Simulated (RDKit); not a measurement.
## Geometry relaxation, with input and output: CH2FNO2Si

The run: geometry relaxation of CH2FNO2Si, SMILES O=C1N[Si]1(O)F. Method and program: UFF (RDKit 2026.09.1).

The geometry comes from this level: PBE0-D4/def2-TZVP.

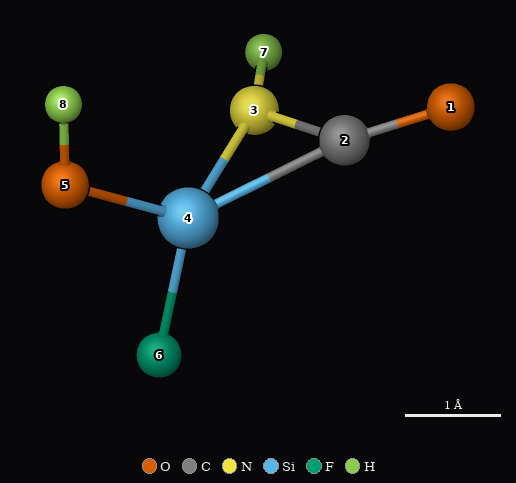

The input geometry (ball-and-stick view, seen at a tilt; atoms are numbered from 1 in the order of the input).

**Input file (run.py)**
```python
import json
import numpy as np
from rdkit import Chem
from rdkit.Chem import AllChem

mol = Chem.MolFromMolFile("mol.sdf", removeHs=False)
symbols = [a.GetSymbol() for a in mol.GetAtoms()]
start = mol.GetConformer().GetPositions().copy()

ff = AllChem.UFFGetMoleculeForceField(mol)
e0 = ff.CalcEnergy()
print(f"start   E = {e0:.5f} kcal/mol")
path, flag, n = [], 1, 0
while flag and n < 2000:
    flag = ff.Minimize(maxIts=20, forceTol=0.0001)
    n += 20
    path.append((n, ff.CalcEnergy(), mol.GetConformer().GetPositions().tolist()))
    print(f"{n:5d}   E = {path[-1][1]:.5f} kcal/mol")
print("converged" if flag == 0 else "iteration limit reached")
final = mol.GetConformer().GetPositions()
for a, p in zip(symbols, final):
    print(f"{a:<2} {p[0]:11.5f} {p[1]:11.5f} {p[2]:11.5f}")
print(f"energy gained {e0 - path[-1][1]:.4f} kcal/mol")
json.dump(dict(symbols=symbols, start=start.tolist(), start_energy=e0, energy=path[-1][1], final=final.tolist(), path=path, success=flag == 0), open("results.json", "w"))
```

**File mol.sdf**
```

     RDKit          3D

  8  8  0  0  0  0  0  0  0  0999 V2000
    1.9869    1.0978    0.9773 O   0  0  0  0  0  0  0  0  0  0  0  0
    0.9873    0.5624    0.6137 C   0  0  0  0  0  0  0  0  0  0  0  0
    0.5669   -0.7690    0.5566 N   0  0  0  0  0  0  0  0  0  0  0  0
   -0.6947    0.2079   -0.0430 Si  0  0  2  0  0  4  0  0  0  0  0  0
   -1.2237    0.0992   -1.5676 O   0  0  0  0  0  0  0  0  0  0  0  0
   -2.0196    0.3074    0.8063 F   0  0  0  0  0  0  0  0  0  0  0  0
    1.0569   -1.6019    0.8662 H   0  0  0  0  0  0  0  0  0  0  0  0
   -0.5677    0.0391   -2.2651 H   0  0  0  0  0  0  0  0  0  0  0  0
  2  1  2  0
  3  2  1  0
  4  3  1  0
  4  2  1  0
  5  4  1  0
  4  6  1  1
  7  3  1  0
  8  5  1  0
M  END
$$$$
```

Run on 1 thread of Intel Xeon @ 2.50GHz (Skylake/Cascade Lake), 12 GiB of memory available, shared host.

Command:
```bash
python run.py
```

**Log**
```
start   E = 189.72021 kcal/mol
   20   E = 106.39679 kcal/mol
   40   E = 106.35939 kcal/mol
   60   E = 106.33642 kcal/mol
   80   E = 106.30288 kcal/mol
  100   E = 106.27856 kcal/mol
  120   E = 106.25431 kcal/mol
  140   E = 106.23137 kcal/mol
  160   E = 106.21303 kcal/mol
  180   E = 106.19418 kcal/mol
  200   E = 106.17784 kcal/mol
  220   E = 106.16543 kcal/mol
  240   E = 106.16044 kcal/mol
  260   E = 106.15864 kcal/mol
  280   E = 106.15802 kcal/mol
  300   E = 106.15797 kcal/mol
converged
O      1.99057     1.28690     0.72791
C      1.05019     0.47102     0.54832
N      0.48118    -0.95627     0.72482
Si    -0.50865     0.16650    -0.07073
O     -0.66126    -0.22252    -1.73474
F     -1.89331     0.51127     0.82756
H      0.61180    -1.92921     1.07815
H     -0.97823     0.61521    -2.15689
energy gained 83.5622 kcal/mol
```

**Trajectory as extended XYZ (Å, eV, eV/Å), 15 frames, from step=20 to step=300**
```
8
Properties=species:S:1:pos:R:3 step=20 energy=4.61380
O     1.8131    1.4564    0.6797
C     0.9214    0.5899    0.5000
N     0.4916   -0.8966    0.5258
Si   -0.6821    0.2293    0.0489
O    -1.0663    0.0482   -1.6133
F    -1.9311    0.3082    1.1749
H     0.7434   -1.8932    0.7145
H    -0.1976    0.1006   -2.0861
8
Properties=species:S:1:pos:R:3 step=40 energy=4.61218
O     1.8221    1.4473    0.6566
C     0.9257    0.5801    0.4924
N     0.4904   -0.9029    0.5446
Si   -0.6813    0.2187    0.0493
O    -1.0582    0.0121   -1.6135
F    -1.9402    0.3159    1.1664
H     0.7388   -1.8969    0.7406
H    -0.2050    0.1685   -2.0921
8
Properties=species:S:1:pos:R:3 step=60 energy=4.61118
O     1.8420    1.4221    0.6209
C     0.9358    0.5601    0.4820
N     0.4828   -0.9155    0.5798
Si   -0.6727    0.2034    0.0391
O    -1.0341   -0.0519   -1.6201
F    -1.9421    0.3414    1.1406
H     0.7201   -1.9055    0.8097
H    -0.2395    0.2888   -2.1076
8
Properties=species:S:1:pos:R:3 step=80 energy=4.60973
O     1.8556    1.4025    0.6097
C     0.9460    0.5433    0.4800
N     0.4815   -0.9265    0.6081
Si   -0.6593    0.1864    0.0269
O    -1.0030   -0.1036   -1.6300
F    -1.9388    0.3674    1.1096
H     0.7083   -1.9119    0.8649
H    -0.2980    0.3853   -2.1248
8
Properties=species:S:1:pos:R:3 step=100 energy=4.60867
O     1.8711    1.3850    0.6076
C     0.9574    0.5299    0.4797
N     0.4807   -0.9335    0.6315
Si   -0.6449    0.1753    0.0141
O    -0.9714   -0.1424   -1.6414
F    -1.9347    0.3850    1.0794
H     0.6963   -1.9149    0.9128
H    -0.3621    0.4585   -2.1392
8
Properties=species:S:1:pos:R:3 step=120 energy=4.60762
O     1.8845    1.3683    0.6081
C     0.9681    0.5164    0.4833
N     0.4795   -0.9405    0.6534
Si   -0.6282    0.1646    0.0020
O    -0.9311   -0.1774   -1.6526
F    -1.9294    0.4072    1.0465
H     0.6838   -1.9183    0.9528
H    -0.4349    0.5226   -2.1491
8
Properties=species:S:1:pos:R:3 step=140 energy=4.60663
O     1.9013    1.3547    0.6147
C     0.9804    0.5066    0.4902
N     0.4806   -0.9461    0.6712
Si   -0.6125    0.1577   -0.0085
O    -0.8945   -0.2009   -1.6630
F    -1.9291    0.4239    1.0103
H     0.6761   -1.9218    0.9855
H    -0.5098    0.5687   -2.1559
8
Properties=species:S:1:pos:R:3 step=160 energy=4.60583
O     1.9154    1.3415    0.6233
C     0.9903    0.4986    0.4951
N     0.4800   -0.9491    0.6849
Si   -0.5984    0.1533   -0.0187
O    -0.8601   -0.2163   -1.6742
F    -1.9246    0.4386    0.9820
H     0.6644   -1.9228    1.0113
H    -0.5746    0.5991   -2.1593
8
Properties=species:S:1:pos:R:3 step=180 energy=4.60501
O     1.9345    1.3245    0.6398
C     1.0043    0.4888    0.5044
N     0.4778   -0.9520    0.7002
Si   -0.5793    0.1535   -0.0307
O    -0.8164   -0.2288   -1.6868
F    -1.9198    0.4573    0.9457
H     0.6496   -1.9240    1.0372
H    -0.6584    0.6234   -2.1654
8
Properties=species:S:1:pos:R:3 step=200 energy=4.60431
O     1.9543    1.3095    0.6675
C     1.0198    0.4806    0.5188
N     0.4774   -0.9549    0.7122
Si   -0.5560    0.1549   -0.0457
O    -0.7667   -0.2386   -1.7027
F    -1.9104    0.4807    0.9038
H     0.6347   -1.9267    1.0580
H    -0.7607    0.6374   -2.1674
8
Properties=species:S:1:pos:R:3 step=220 energy=4.60377
O     1.9686    1.2988    0.6885
C     1.0316    0.4749    0.5294
N     0.4786   -0.9569    0.7192
Si   -0.5377    0.1567   -0.0555
O    -0.7247   -0.2366   -1.7148
F    -1.9043    0.4963    0.8719
H     0.6259   -1.9283    1.0702
H    -0.8457    0.6378   -2.1645
8
Properties=species:S:1:pos:R:3 step=240 energy=4.60355
O     1.9784    1.2932    0.7047
C     1.0401    0.4724    0.5370
N     0.4798   -0.9570    0.7230
Si   -0.5247    0.1597   -0.0624
O    -0.6960   -0.2315   -1.7241
F    -1.8992    0.5029    0.8519
H     0.6198   -1.9287    1.0762
H    -0.9057    0.6319   -2.1619
8
Properties=species:S:1:pos:R:3 step=260 energy=4.60347
O     1.9865    1.2887    0.7188
C     1.0467    0.4710    0.5443
N     0.4808   -0.9570    0.7248
Si   -0.5143    0.1633   -0.0678
O    -0.6724   -0.2256   -1.7313
F    -1.8958    0.5086    0.8352
H     0.6142   -1.9292    1.0791
H    -0.9534    0.6232   -2.1586
8
Properties=species:S:1:pos:R:3 step=280 energy=4.60345
O     1.9906    1.2870    0.7282
C     1.0502    0.4710    0.5484
N     0.4812   -0.9562    0.7248
Si   -0.5087    0.1666   -0.0708
O    -0.6616   -0.2229   -1.7347
F    -1.8931    0.5114    0.8277
H     0.6118   -1.9293    1.0779
H    -0.9781    0.6152   -2.1571
8
Properties=species:S:1:pos:R:3 step=300 energy=4.60344
O     1.9906    1.2869    0.7279
C     1.0502    0.4710    0.5483
N     0.4812   -0.9563    0.7248
Si   -0.5087    0.1665   -0.0707
O    -0.6613   -0.2225   -1.7347
F    -1.8933    0.5113    0.8276
H     0.6118   -1.9292    1.0781
H    -0.9782    0.6152   -2.1569
```

**Results in brief**

```json
{"quantity": "outcome", "value": "converged"}
{"quantity": "total energy", "value": "0.169173 hartree"}
{"quantity": "peak memory", "value": "0.074 GiB"}
```

The RDKit run behind this (8 atoms in its input) took 0.32 s of wall time on one thread of Intel Xeon Platinum 8259CL (Skylake/Cascade Lake). The machine was shared with other jobs, which can slow a run.
